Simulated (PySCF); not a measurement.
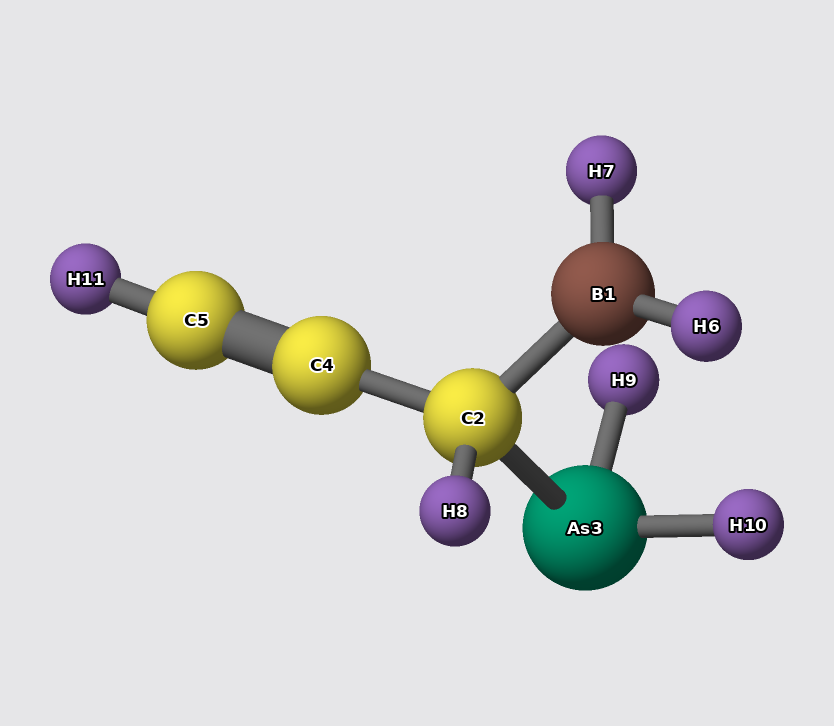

The thickness of each stick grows with its Mayer bond order. The computed structure is the end point of a GFN2-xTB optimisation. No frequency run is at hand to confirm it as a minimum. Method: PBE0/pcSseg-1 (PySCF 2.14.0).

Question. Which bond has the highest Mayer bond order?

Answer. C4–C5, 2.48, at a length of 1.199 Å.

List the Mayer bond orders of B1–C2, B1–H6, B1–H7, C2–As3, C2–C4, C2–H8, As3–H9, As3–H10, C4–C5, C5–H11.

```tsv
bond	Mayer order	length (Å)
B1–C2	0.93	1.546
B1–H6	0.98	1.173
B1–H7	0.99	1.171
C2–As3	0.92	2.046
C2–C4	0.97	1.438
C2–H8	0.91	1.096
As3–H9	0.94	1.501
As3–H10	0.93	1.505
C4–C5	2.48	1.199
C5–H11	1.15	1.049
```

The geometry is semi-empirical. Around As, B such bond lengths and angles can be off by a tenth of an ångström or more and by several degrees, and values that hang on the shape move with them.

Run time: the PBE0/pcSseg-1 NMR shielding run behind this (11 atoms in its input) took 13 s of wall time on one thread of Arm Neoverse V1, with a peak memory of 0.65 GiB. The host was shared, so the time is rough.
